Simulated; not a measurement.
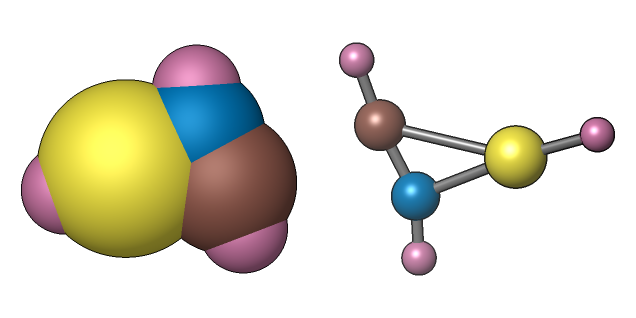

Both panels show the same species. Colours: boron brown, carbon blue, zinc yellow, hydrogen pink.

The computed structure is the end point of a PBE0-D4/def2-TZVP optimisation. No frequency run is at hand to confirm it as a minimum.

Which formula does it have?

Answer. CH3BZn, 6 atoms: 1 carbon, 3 hydrogen, 1 boron and 1 zinc.

How many atoms are distinct by symmetry?

Answer. 6: 1 B, 1 C, 1 Zn, 1 H, 1 H, 1 H.

How many bonds of each kind are drawn?

Answer. 1 C–B, 1 C–Zn, 1 B–H, 1 B–Zn, 1 Zn–H, 1 C–H. Sticks follow a distance rule.

Which point group does it belong to?

Answer. Cs.

Run time: the PBE0-D4/def2-TZVP run behind this (6 atoms in its input) took 23 s of wall time on 2 threads of Arm Neoverse V2. The host was shared, and the program was a development build.
